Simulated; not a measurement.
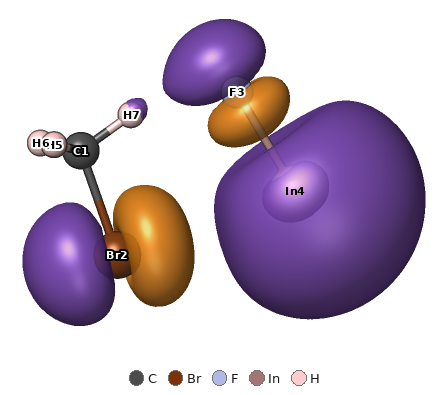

CH₃BrFIn. The HOMO at ±0.06 Å⁻³ᐟ² (orange and purple are the two phases), seen across its widest extent.

Geometry: B3LYP-D3(BJ)/def2-SVP; core potentials replace the inner electrons of In.

Computed with isolated molecule in a Gaussian basis; Kohn-Sham density functional theory, functional PBE0.

Input

```
crystal:
  periodic: [false, false, false]
  atoms:
    - {symbol: C, position_ang: [0.176873, 0.088835, -0.864853]}
    - {symbol: Br, position_ang: [-1.666726, -0.133105, -0.209924]}
    - {symbol: F, position_ang: [1.111345, -2.151465, 0.877839]}
    - {symbol: In, position_ang: [-0.640980, -2.680083, 1.783875]}
    - {symbol: H, position_ang: [0.481209, 1.110889, -0.615500]}
    - {symbol: H, position_ang: [0.149096, -0.064807, -1.948834]}
    - {symbol: H, position_ang: [0.776062, -0.671873, -0.343395]}
basis:
  gaussian:
    orbitals: def2-TZVPD
magnetization:
  spin_polarized: false
  initial_magnetization: 0
hamiltonian:
  xc: pbe0
output:
  forces: true
  orbitals: {seedname: orbitals}
```

Launched as:

```sh
dft run input.yaml --threads 2 --pin off --max-ram 4350MiB --events-out events.jsonl --progress --plain --runs-dir runs
```

### Where does this orbital lie, and at what energy?

It lies mainly on In4 (about 70 %), F3 (about 15 %) and Br2 (about 10 %). Its energy is −7.27 eV.

Time and hardware: the run behind this (7 atoms in its input) needed 8.7 s of wall time on 2 threads of Intel Xeon at 2.7 GHz. The host was shared, and the program was a development build.
